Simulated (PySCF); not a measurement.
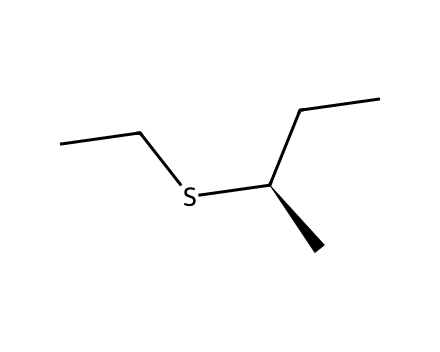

2D structure.

> Transcribe the drawing into SMILES.

CCS[C@H](C)CC

> Give the formula, hydrogens included.

C6H14S.

> An optimisation with GFN2-xTB gave a structure of which point group?

C1.

More results for the same structure follow; atom numbers are the same in all pictures, views and colours differ. The computed structure is the end point of a GFN2-xTB optimisation. No frequency run is at hand to confirm it as a minimum.

Shape

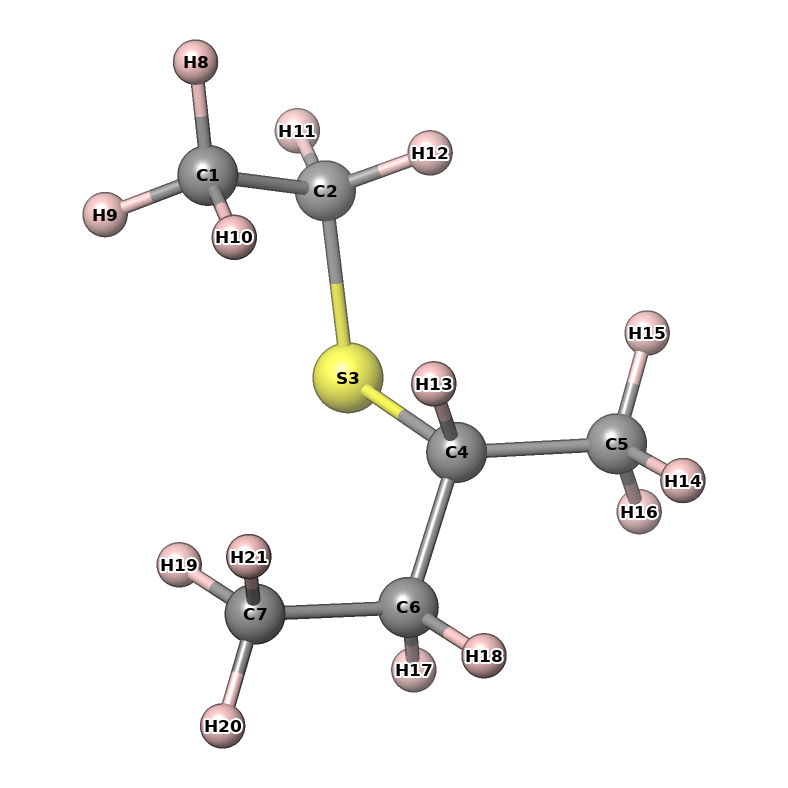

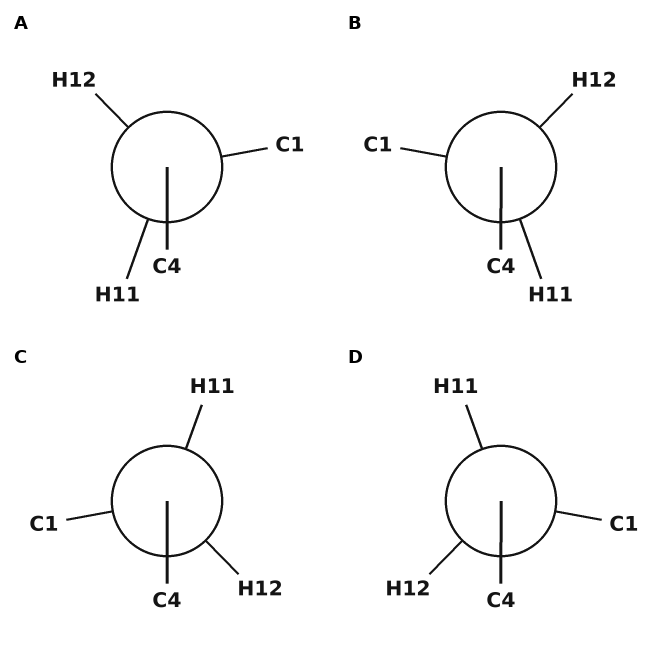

Atoms fade into the background with distance from the viewer. Bonds that would overlap in a projection are set slightly apart. No frequency run is at hand to confirm it as a minimum.

> Which Newman projection shows the view along S3–C2, with S3 in front?

D. The torsion angle C4–S3–C2–C1 is −79°, synclinal (gauche).

Electronic properties

No frequency run is at hand to confirm it as a minimum. Method: PBE0/def2-SVPD, gas phase (PySCF 2.14.0). Excitations: vertical, linear response.

> Estimate the dipole moment.

1.70 D.

> Estimate the lowest vertical singlet excitation.

5.29 eV.

> What is the HOMO–LUMO gap?

6.80 eV.

> Give the brightest of the 6 lowest singlets at this level.

5.85 eV.

NMR shielding

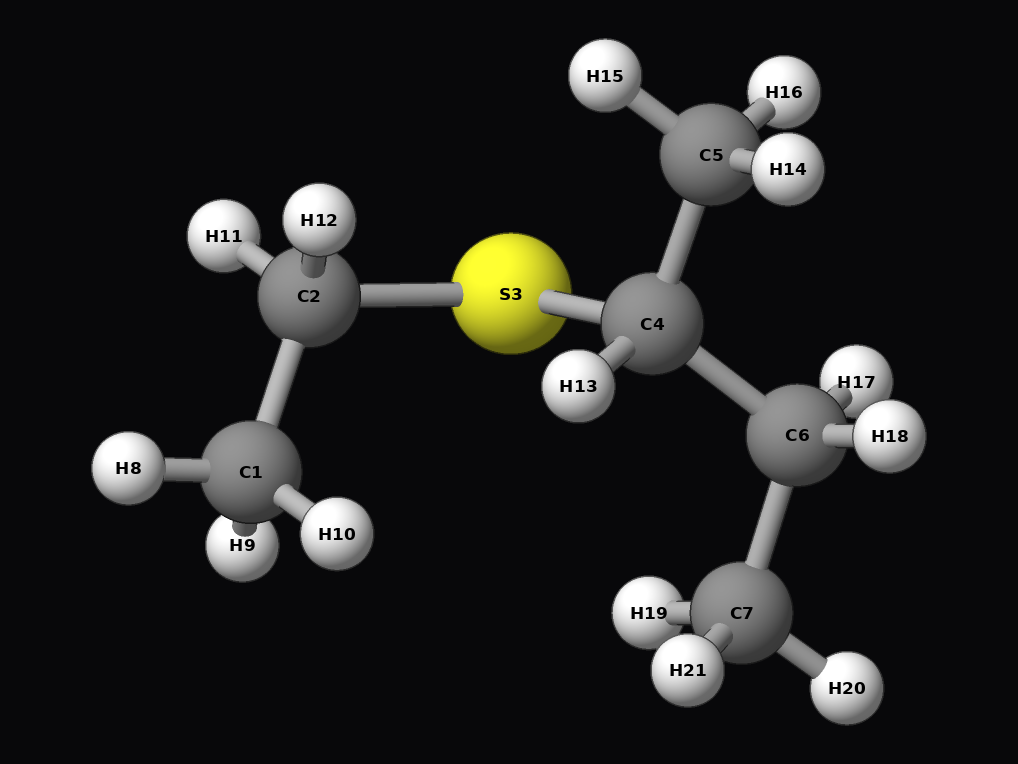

No frequency run is at hand to confirm it as a minimum. Level of theory: GIAO PBE0/pcSseg-1 NMR shielding, non-relativistic, gas phase (PySCF 2.14.0). Principal shieldings σ11 ≤ σ22 ≤ σ33, span Ω = σ33 − σ11, skew κ = 3(σiso − σ22)/Ω.

Give the shielding tensors of the S atoms.

```tsv
atom	σ11	σ22	σ33	σiso	Ω	κ
S3	362.2	386.4	614.9	454.5	252.6	0.81
```

Shieldings and span in ppm.

Charges

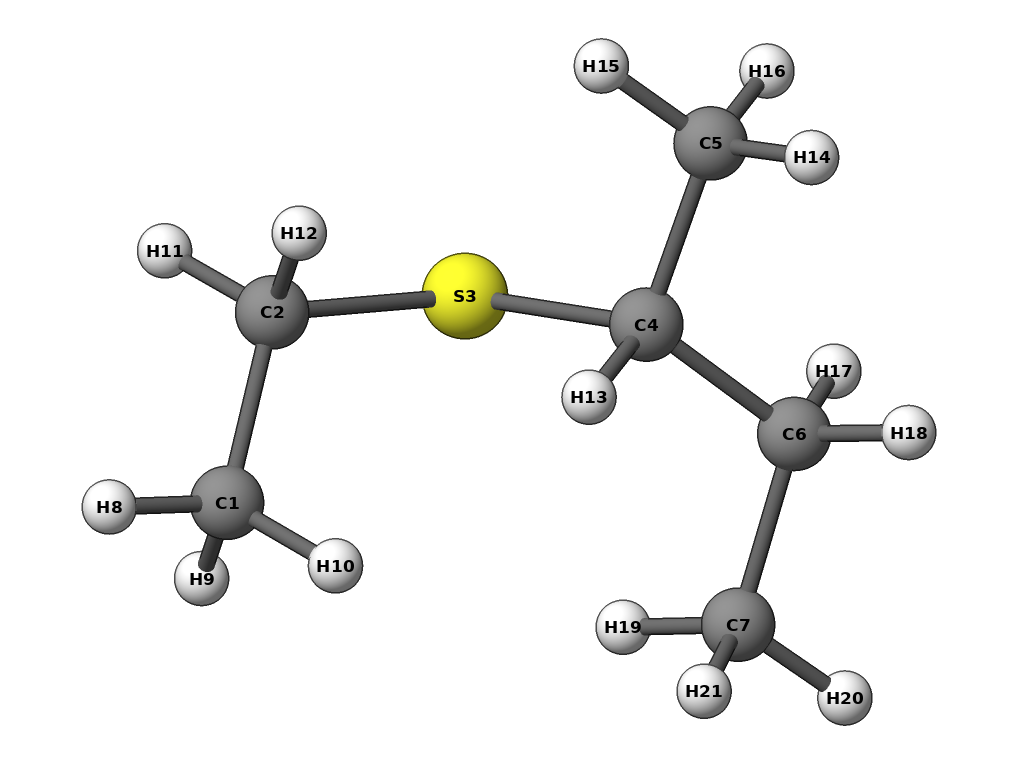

The questions are on IAO charges. No frequency run is at hand to confirm it as a minimum. Properties computed with PBE0/pcSseg-1, gas phase (PySCF 2.14.0).

List the IAO charges.

```
atom  value (e)
  C1      −0.42
  C2      −0.33
  S3       0.03
  C4      −0.16
  C5      −0.42
  C6      −0.25
  C7      −0.42
  H8       0.14
  H9       0.15
 H10       0.14
 H11       0.16
 H12       0.14
 H13       0.13
 H14       0.14
 H15       0.14
 H16       0.14
 H17       0.13
 H18       0.13
 H19       0.15
 H20       0.14
 H21       0.13
```

Quadrupole coupling

No frequency run is at hand to confirm it as a minimum. Electric field gradients from the ground-state density, PBE0/pcSseg-1 (PySCF 2.14.0), non-relativistic apart from any core potentials.

Give the largest field-gradient component, the quadrupole coupling constant and the asymmetry for 33S at S3 (Q = −67.81 mb).

```tsv
atom	V_zz (a.u.)	e²qQ/h (MHz)	η
S3	−3.006	47.9	0.59
```

Wall time of the runs with 21 atoms in the input: PBE0/pcSseg-1 NMR shielding, 28 s; TDDFT PBE0/def2-SVPD, 40 s. They ran on one thread of Intel Xeon 6975P-C. The times give a sense of scale, and aren't a controlled comparison. The hosts were shared with other jobs, which can slow a run.
